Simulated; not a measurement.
**C7H8: single-point calculation**

System: C7H8, multiplicity 3.
Method: CCSD(T)/6-31G*, UHF.

The geometry is that of the parent species in another charge or spin state. The geometry comes from this level: PBE0-D4/def2-TZVP.

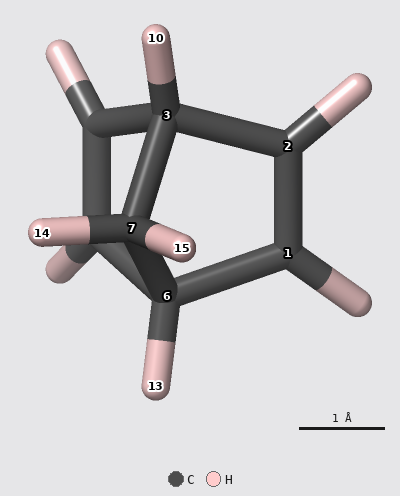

*The input geometry (stick view, seen at a tilt; atoms are numbered from 1 in the order of the input).*

Bond lengths as drawn: C–C 1.33 to 1.55 Å and C–H 1.08 to 1.09 Å.

Input:
```yaml
crystal:
  periodic: [false, false, false]
  atoms:
    - {symbol: C, position_ang: [-0.334530, -0.445450, 1.407800]}
    - {symbol: C, position_ang: [0.834020, -0.856420, 0.929080]}
    - {symbol: C, position_ang: [1.048690, -0.143500, -0.409080]}
    - {symbol: C, position_ang: [-0.033550, -0.646480, -1.368640]}
    - {symbol: C, position_ang: [-1.202040, -0.235310, -0.889930]}
    - {symbol: C, position_ang: [-0.912830, 0.546530, 0.394620]}
    - {symbol: C, position_ang: [0.410240, 1.216970, -0.043640]}
    - {symbol: H, position_ang: [-0.840080, -0.774080, 2.305460]}
    - {symbol: H, position_ang: [1.501840, -1.597730, 1.346030]}
    - {symbol: H, position_ang: [2.067030, -0.140440, -0.793280]}
    - {symbol: H, position_ang: [0.150750, -1.270810, -2.232130]}
    - {symbol: H, position_ang: [-2.191030, -0.446770, -1.272750]}
    - {symbol: H, position_ang: [-1.713400, 1.189480, 0.755660]}
    - {symbol: H, position_ang: [0.290590, 1.878730, -0.903840]}
    - {symbol: H, position_ang: [0.924310, 1.725280, 0.774620]}
basis:
  gaussian:
    orbitals: 6-31G_st_-spherical.json
correlation:
  method: ccsd_t
  frozen_orbitals: {C: 1, H: 0}
accuracy: high
magnetization:
  spin_polarized: true
  initial_magnetization: 2
scf:
  omitted_lower_state_checks: [cluster_reference, increment]
```

Machine: 1 thread of Arm Neoverse V1, 24 GiB of memory available, shared host.

Launched with:
```bash
dft run run.yaml --threads 1 --pin off --max-ram 3480MiB --events-out events.jsonl --progress --plain --runs-dir runs
```

What the program printed:
```
Functional definition: HF
  name "HF"
  exchange = exact_x
  correlation = 0
these checks for a lower state are left out or cut short: cluster_reference, increment
2967 factors; integrals over basis functions are off by at most 3.2e-9 eV
mean field evaluation 1: about -7329.7983 eV, gradient 2.3e1 eV
mean field evaluation 2: about -7329.7984 eV, gradient 2.3e1 eV
mean field evaluation 4: about -7333.2247 eV, gradient 3.6e0 eV
mean field evaluation 8: about -7333.3081 eV, gradient 5.9e-2 eV
mean field evaluation 16: about -7332.5449 eV, gradient 8.0e0 eV
mean field evaluation 32: about -7333.4092 eV, gradient 6.4e0 eV
mean field -7334.58103801 eV, -269.5408815892 hartree, gradient 2.7e-8 eV, S^2 2.023906; 4 other end points of the search recorded, 0 dependent functions left out
7 core orbitals not correlated: weight in the atoms' cores, before any rotation towards them, 1.000 or more for the frozen orbitals, at most 0.000 for the correlated occupied ones
reference -7334.58103801 eV, -269.5408815892 hartree; 19, 17 occupied and 88, 90 virtual orbitals, 2967 factors
second order -22.94793389 eV of doubles, -0.00000000 eV of singles
cycle   1  -23.79860797 eV  change   -8.5e-1 eV  update   1.1e-1
cycle   2  -24.49407326 eV  change   -7.0e-1 eV  update   3.7e-2
cycle   3  -24.65730460 eV  change   -1.6e-1 eV  update   2.4e-2
cycle   4  -24.66750048 eV  change   -1.0e-2 eV  update   1.1e-2
cycle   5  -24.67167182 eV  change   -4.2e-3 eV  update   8.7e-3
cycle   6  -24.67572723 eV  change   -4.1e-3 eV  update   5.8e-3
cycle   7  -24.67711874 eV  change   -1.4e-3 eV  update   3.7e-3
cycle   8  -24.67987177 eV  change   -2.8e-3 eV  update   2.0e-3
cycle   9  -24.68026663 eV  change   -3.9e-4 eV  update   1.1e-3
cycle  10  -24.68012192 eV  change    1.4e-4 eV  update   5.4e-4
cycle  11  -24.68061056 eV  change   -4.9e-4 eV  update   3.3e-4
cycle  12  -24.68055358 eV  change    5.7e-5 eV  update   1.7e-4
cycle  13  -24.68063316 eV  change   -8.0e-5 eV  update   8.2e-5
cycle  14  -24.68057649 eV  change    5.7e-5 eV  update   3.1e-5
cycle  15  -24.68054276 eV  change    3.4e-5 eV  update   1.7e-5
cycle  16  -24.68054240 eV  change    3.6e-7 eV  update   7.3e-6
cycle  17  -24.68053820 eV  change    4.2e-6 eV  update   3.9e-6
cycle  18  -24.68053753 eV  change    6.7e-7 eV  update   1.7e-6
cycle  19  -24.68053697 eV  change    5.6e-7 eV  update   8.3e-7
cycle  20  -24.68053639 eV  change    5.8e-7 eV  update   3.9e-7
cycle  21  -24.68053640 eV  change   -9.0e-9 eV  update   1.9e-7
cycle  22  -24.68053643 eV  change   -3.1e-8 eV  update   7.4e-8
cycle  23  -24.68053647 eV  change   -4.0e-8 eV  update   4.4e-8
cycle  24  -24.68053637 eV  change    9.9e-8 eV  update   1.2e-7
cycle  25  -24.68053638 eV  change   -8.8e-9 eV  update   3.9e-8
cycle  26  -24.68053637 eV  change    1.1e-8 eV  update   1.4e-8
cycle  27  -24.68053637 eV  change    2.9e-9 eV  update   6.6e-9
cycle  28  -24.68053637 eV  change    2.9e-9 eV  update   3.5e-9
cycle  29  -24.68053636 eV  change    2.0e-9 eV  update   2.0e-9
perturbative correction -0.95082242 eV, -0.0349420793 hartree
Total energy: -7360.21239679 eV, -270.4828166508 hartree
Checks for a lower state left out: cluster_reference, increment
```

Results in brief:

- outcome: converged
- total energy: −270.482817 hartree
- SCF energy: −269.540882 hartree
- MP2 energy: −270.384203 hartree
- CCSD energy: −270.447875 hartree
- correlation energy: −0.941935 hartree
- (T) correction: −0.034942 hartree
- basis functions: 114
- T1 diagnostic: 0.018
- ⟨S²⟩: 2.024
- SCF solution under orbital rotations: stable
- wall time: 8.8 min
- peak memory: 2.8 GiB
